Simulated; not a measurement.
## Electronic structure of Ga$_{8}$Sb$_{3}$As$_{5}$ in real space

Input file:

```
crystal:
  lattice:
    - [0.0, 5.8193, 5.8193]
    - [5.8193, 0.0, 5.8193]
    - [5.8193, 5.8193, 0.0]
  atoms:
    - { symbol: Ga, position: [-0.003653293, -0.003653293, -0.0052247208] }
    - { symbol: Ga, position: [-0.003653293, -0.003653293, 0.5125313068] }
    - { symbol: Ga, position: [0.0099752469, 0.5090282048, -0.0095017259] }
    - { symbol: Ga, position: [0.0125313068, 0.4947752792, 0.496346707] }
    - { symbol: Sb, position: [0.1250055494, 0.1250055494, 0.1249944506] }
    - { symbol: As, position: [0.125, 0.125, 0.625] }
    - { symbol: As, position: [0.1247248417, 0.6252751583, 0.1252751583] }
    - { symbol: As, position: [0.1247248417, 0.6252751583, 0.6247248417] }
    - { symbol: Ga, position: [0.5090282048, 0.0099752469, -0.0095017259] }
    - { symbol: Ga, position: [0.4947752792, 0.0125313068, 0.496346707] }
    - { symbol: Ga, position: [0.4904982741, 0.4904982741, 0.0090282048] }
    - { symbol: Ga, position: [0.4904982741, 0.4904982741, 0.5099752469] }
    - { symbol: As, position: [0.6252751583, 0.1247248417, 0.1252751583] }
    - { symbol: As, position: [0.6252751583, 0.1247248417, 0.6247248417] }
    - { symbol: Sb, position: [0.625, 0.625, 0.125] }
    - { symbol: Sb, position: [0.6249944506, 0.6249944506, 0.6250055494] }
scf:
  occupations: { method: gaussian, width: 0.01 }
  n_extra_bands: 12
output:
  eigenvalues: true
  eigenstates: { kpoints: [[0, 0, 0]], e_range: [-2, 3] }
  write_density: true
  write_potential: true
  elf: true
  volumetric_format: npy
hamiltonian:
  xc: hse06
kpoints:
  mp_grid: { grid: [3, 3, 3] }
```

Launched as:

```sh
dft run input.yaml --threads 16 --pin off --max-ram 49152MiB --backend cpu --events-out ev --progress --plain --runs-dir out
```

Below, planes, directions and counts refer to the conventional cell (a = 8.23 Å, b = 8.23 Å, c = 11.64 Å, α = 90.00°, β = 90.00°, γ = 90.00°).

Space group I-4m2; a generated structure, not necessarily the stable one.

All numbers below come from DFT HSE06, scalar-relativistic, plane waves, PAW.

In a PAW calculation such maps are meaningful between the atoms, not at the nuclei.

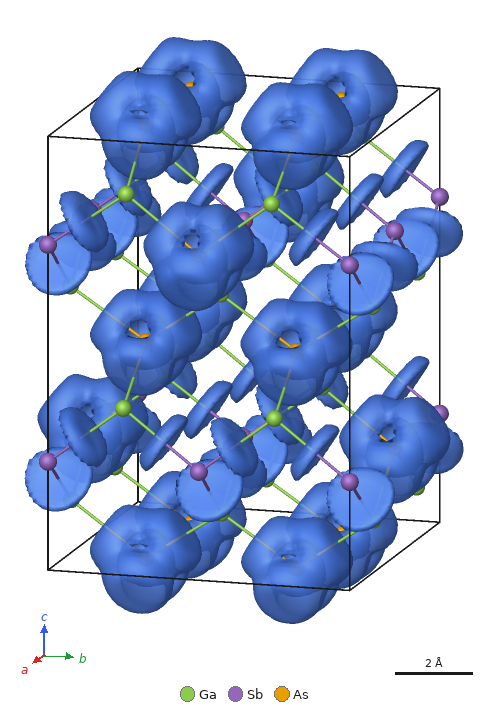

Figure 1. Isosurface of the ELF at 0.6 (blue), seen slightly off an axis. Only the valence region is drawn (cores and ρ < 0.01 e/Å³ removed). Sticks mark near contacts.

> Identify the bonds, lone pairs and shells in this picture.

At this value the surface marks out 24 regions between bonded Ga–Sb atoms (shared pairs) and ten regions on As in which the atom's valence shell and bonds are merged, counted in one cell of 32 atoms. Any copies at cell faces, edges or corners count once. Profiles from the grid: Ga–As (2.46 Å): the ELF peaks at about 0.80 between the atoms (a covalent bond). Ga–Sb (2.58 Å): the ELF peaks at about 0.75 between the atoms.

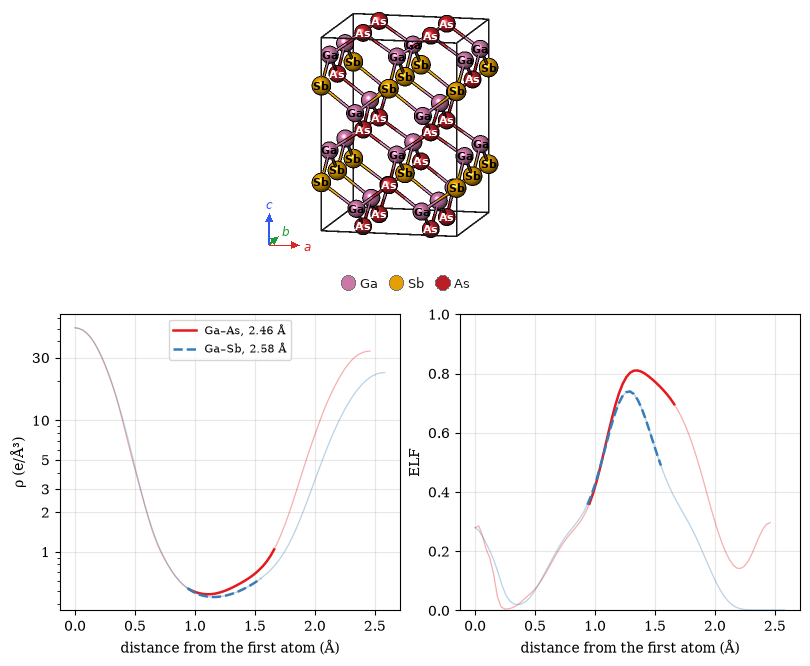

Figure 2. Valence pseudo-density and electron localisation function along straight lines between neighbouring atoms. Thin, pale parts lie inside the atomic spheres. The structure is drawn too.

> What can be read from the curves?

Ga–As (2.46 Å): ρ at the midpoint is about 0.5 e/Å³; the ELF peaks at about 0.80 between the atoms: a shared electron pair.
Ga–Sb (2.58 Å): ρ is about 0.47 e/Å³ halfway; the ELF peaks at about 0.75 between the atoms.

> Metal or insulator at this level of theory?

It is gapped, with a Kohn–Sham gap of 0.57 eV on the k-point mesh, an upper bound to the gap of this method.

Cost: the HSE06 single point behind this (16 atoms in its input) took 95 s (wall time) on 16 threads of Arm Neoverse V1, with a peak memory of 6.9 GiB. The host was shared, and the program was a development build.
